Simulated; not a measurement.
# Vibrational modes of Mo₂CO₂

A single layer of Mo₂CO₂ with a hexagonal cell, 4.5 Å from its lowest to its highest nuclei, a = 3.093 Å in the plane. Drawn is one of the zone-centre modes. The arrows give direction and relative size of each atom's displacement. Modes computed with PBE by linear response.

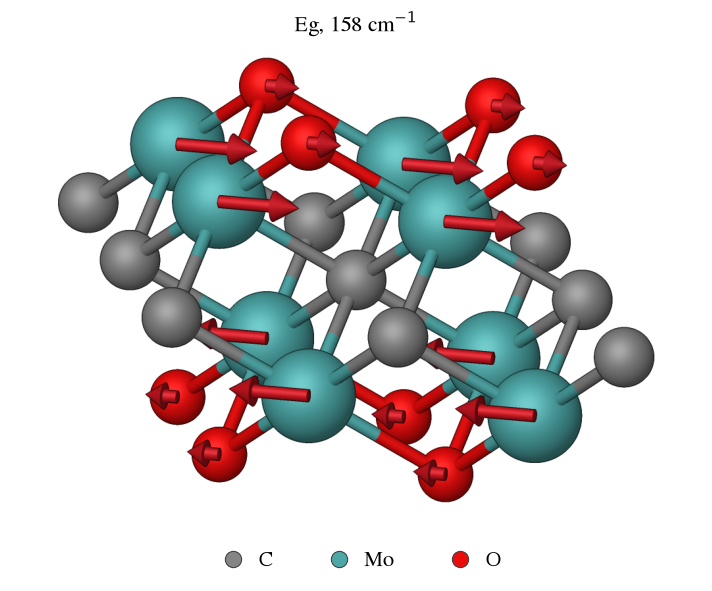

The Eg mode at 158 cm⁻¹ is twofold, so the motion can also point elsewhere; in it the C atom stays at rest and the Mo atoms and the O atoms move.

Away from the zone centre this structure has imaginary frequencies with PBE, so it isn't stable at this level.

Run time: 5.9 min on 4 threads of Arm Neoverse V1, shared host (DFPT phonons, PBE, Mo2CO2, 5 atoms, k-mesh 18×18×1, cutoff 420 eV).
